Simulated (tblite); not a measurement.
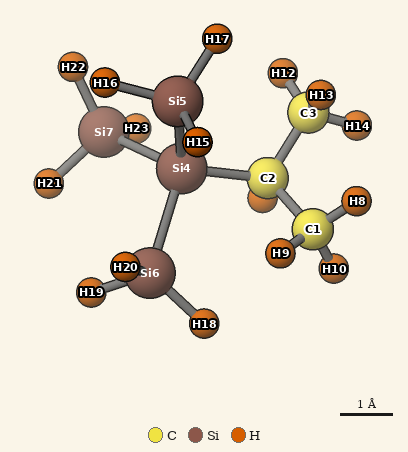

C3H16Si4, before the relaxation. The picture is a ball-and-stick view, seen at a tilt.

Theory: tblite, GFN2-xTB geometry optimisation, gas phase.

```xyz
23

C     1.6591   -1.3596   -0.7282
C     1.1472    0.0778   -0.5936
C     2.1719    0.8047    0.2499
Si   -0.5799    0.1908    0.0413
Si   -0.7640   -0.0551    2.2530
Si   -1.7012   -1.5224   -0.8830
Si   -1.6251    2.0578   -0.5338
H     2.5020   -1.4915   -0.0254
H     0.8075   -2.0242   -0.5023
H     2.0431   -1.5605   -1.7472
H     1.1816    0.5135   -1.6124
H     1.9591    1.8882    0.3246
H     2.2676    0.3042    1.2331
H     3.1419    0.7186   -0.2998
H    -0.7694   -1.4810    2.5474
H    -2.1024    0.4635    2.6305
H     0.2390    0.6739    3.0172
H    -0.8323   -2.3910   -1.6749
H    -2.7146   -0.9287   -1.7606
H    -2.4120   -2.2099    0.1883
H    -2.8392    1.6919   -1.2932
H    -2.0439    2.8566    0.6217
H    -0.7410    2.8089   -1.4428
```

### What does the optimiser find from here?

After 189 geometry steps the energy has fallen by 23.3 kcal/mol. The largest move after the best rigid fit is that of H10, 1.30 Å. Largest moves by element: H 1.30 Å, C 0.49 Å, Si 0.36 Å. Among the contacts that change: Si4–Si7 2.216 → 2.343 Å, Si4–Si5 2.233 → 2.345 Å, Si4–Si6 2.246 → 2.344 Å, C2–Si4 1.844 → 1.941 Å. Among the angles between lasting bonds that change: H18–Si6–H20 114.1° → 105.7°, C2–Si4–Si7 113.8° → 106.5°, H15–Si5–H17 112.7° → 105.5°. Among other motions, groups turn about C1–C2 by about 50°, Si4–Si6 by about 40°, Si4–Si7 by about 35°. Cost: 2 s on 1 thread of Arm Neoverse V2, on a shared host.

Final geometry:

```xyz
23

C     1.7203   -1.4411   -0.2497
C     1.1396   -0.0773   -0.6063
C     2.0207    1.0306   -0.0410
Si   -0.6987    0.0851   -0.0059
Si   -0.7404   -0.2855    2.3091
Si   -1.8995   -1.5460   -1.1849
Si   -1.3877    2.2572   -0.5489
H     1.7650   -1.5657    0.8314
H     1.1118   -2.2443   -0.6628
H     2.7319   -1.5464   -0.6423
H     1.1519    0.0131   -1.6995
H     1.6545    2.0111   -0.3412
H     2.0380    0.9892    1.0473
H     3.0461    0.9291   -0.3972
H    -0.3710   -1.6479    2.7067
H    -2.0944   -0.0634    2.8241
H     0.1392    0.5992    3.0807
H    -1.4278   -1.7625   -2.5562
H    -3.3111   -1.1712   -1.2914
H    -1.8754   -2.8640   -0.5431
H    -2.8500    2.3356   -0.5807
H    -0.9469    3.2661    0.4191
H    -0.9209    2.7255   -1.8574
```

The end point in the same view:

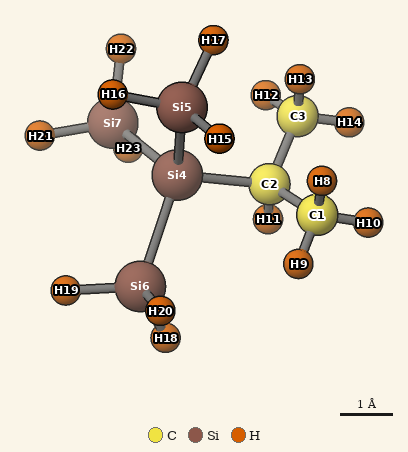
